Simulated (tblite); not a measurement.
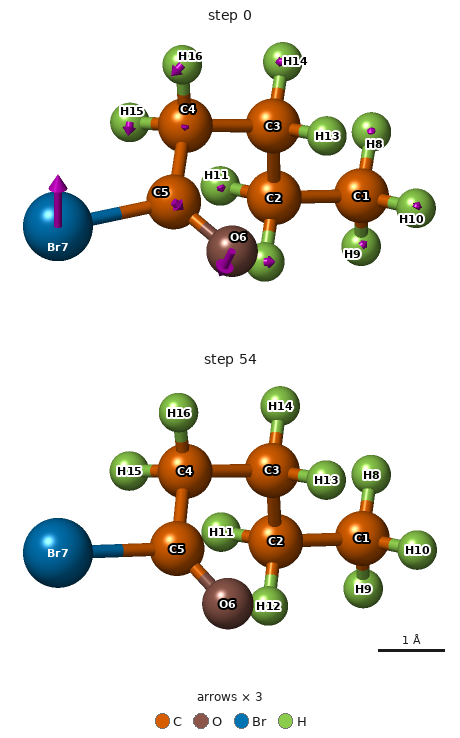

The structure of C5H9BrO before (top) and after (bottom) a relaxation, at one scale. The purple arrows give the displacements, magnified 3 times.

The picture is a ball-and-stick view, seen from a free direction.

Level of theory: GFN2-xTB geometry optimisation, gas phase in tblite 0.8.0. 

> Summarise the run.

The largest move after the best rigid fit is that of Br7, 0.30 Å. By element the largest moves are Br 0.30 Å, O 0.20 Å, H 0.08 Å, C 0.07 Å. Near-neighbour distances that change, for instance: C5–Br7 1.917 → 1.991 Å, C5–O6 1.230 → 1.177 Å, C4–H16 1.114 → 1.095 Å, C4–C5 1.496 → 1.484 Å. Bond angles that change, for instance: C4–C5–Br7 118.2° → 110.6°, C4–C5–O6 126.1° → 131.2°, O6–C5–Br7 115.7° → 118.2°. After 54 geometry steps the energy has fallen by 3.81 kcal/mol.
